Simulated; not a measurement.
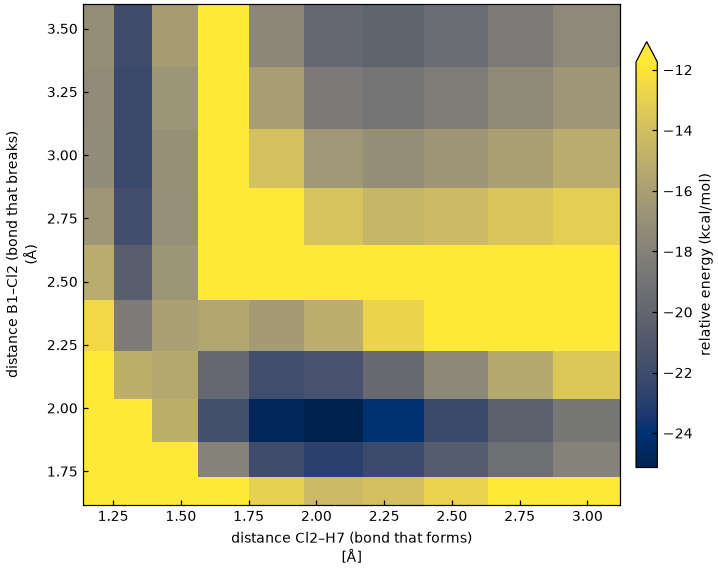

Energy landscape of the reacting system BClFH₅O (fragments BClH₄O + FH where the first distance is long, BH₃O + ClH + FH where the second is long). First axis: distance Cl2–H7 (bond that forms). Second axis: distance B1–Cl2 (bond that breaks). Relaxed at each point: all other coordinates. Grid: 10 × 10 points. Points are written as (first, second). All energies are given in kcal/mol relative to a guessed transition structure relaxed with its forming and breaking bonds held. Energies and slopes of some neighbouring points disagree (a jump in structure or state, or too coarse a mesh). The reference is spin-restricted, so regions where a bond is pulled apart into radicals lie too high. All numbers below come from an electronic-structure code, RKS B3LYP-D4/def2-SVP.

Drawn: one coloured cell a grid point, one colour for all values above the top of the scale. 

> What does the map say about the system?

The lowest grid point is at (2.060 Å, 1.949 Å), −25.1 kcal/mol from a guessed transition structure relaxed with its forming and breaking bonds held. Some other grid points that lie below all their computed neighbours, which need not make them true minima: (1.312 Å, 2.989 Å) (2.9 kcal/mol higher). The energy also falls towards the edge at (2.281 Å, 3.474 Å) (5.0 kcal/mol above the lowest), where a further well may lie outside the range. The highest grid point, (1.197 Å, 1.674 Å), lies 47.9 kcal/mol above the lowest.

Each point was launched as `dft run input.yaml --threads 1 --pin off --max-ram 2560MiB --backend cpu --events-out ev --progress --plain --runs-dir out`. The whole map (100 points run) took 35 min on 1 thread of Arm Neoverse V2 (shared host).
